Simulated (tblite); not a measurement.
## Run report: C$_{2}$H$_{2}$F$_{2}$, frequency calculation

System: C$_{2}$H$_{2}$F$_{2}$ (vinylidene fluoride), SMILES C=C(F)F.
Method: GFN2-xTB harmonic vibrations, gas phase (tblite 0.8.0).

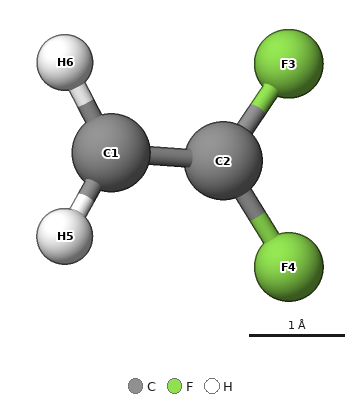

The structure as given in the input (ball-and-stick view, seen at a tilt; atoms are numbered from 1 in the order of the input).

## Input file
```
{"job": {"kind": "ir", "xc": "GFN2-xTB", "basis": "xTB"}, "charge": 0, "multiplicity": 1}
C      0.724629    -0.090670    -0.057545
C     -0.573983     0.073621     0.032749
F     -1.467747    -0.903451     0.103415
F     -1.199537     1.242179     0.067715
H      1.376849     0.758846    -0.111125
H      1.146034    -1.076546    -0.078359
```

The first line tells a small driver script what to run in tblite; the rest is the geometry in Å.

Launch command:
```bash
OMP_NUM_THREADS=1 python <driver script> task.json out
```

## Log
```
mode    cm-1     km/mol
  1     386.5      0.60
  2     474.3     14.17
  3     535.3     35.27
  4     714.5      0.00
  5     852.0     46.42
  6     917.0     98.31
  7     921.9     12.17
  8    1200.6    287.52
  9    1342.1      1.31
 10    1772.1    262.86
 11    3152.8      4.77
 12    3197.7      0.62
ZPE 92.513  H(298)-E 105.226  G(298)-E 25.484 kJ/mol  S 267.46 J/(mol K)
```

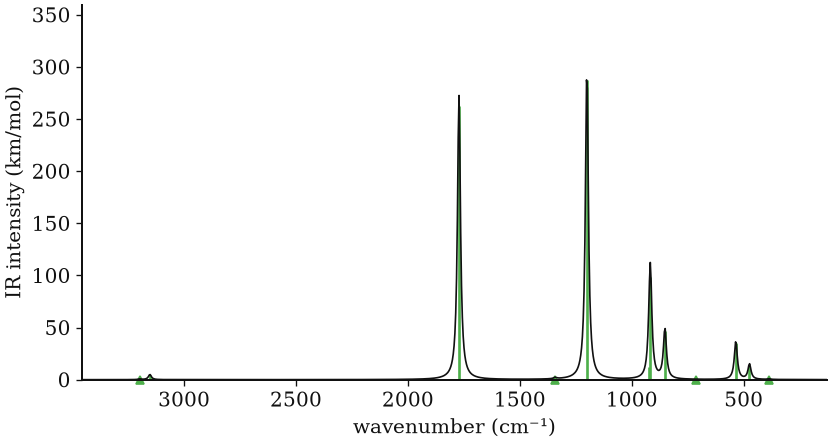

Harmonic infrared spectrum, unscaled: sticks (degenerate modes added up, dark ones marked on the axis) with a Lorentzian envelope of 16 cm⁻¹ full width, scaled to the tallest stick. 12 modes from 386 to 3198 cm⁻¹, none imaginary. The strongest line is at 1201 cm⁻¹ (288 km/mol). All modes, in cm⁻¹ (km/mol): 386 (0.6), 474 (14.2), 535 (35), 714 (0.0), 852 (46), 917 (98), 922 (12.2), 1201 (288), 1342 (1.3), 1772 (263), 3153 (4.8), 3198 (0.6).

## Results in brief

| quantity | value |
| --- | --- |
| outcome | converged |
| total energy | −400.8695 eV |
| zero-point energy | 22.1110 kcal/mol |
| hardware | 1 CPU thread, shared host |
| peak memory | 0.19 GiB |

Timing: the GFN2-xTB harmonic vibrations run behind this (6 atoms in its input) took 0.16 s of wall time on one thread of Intel Xeon 6975P-C. The machine was shared with other jobs.
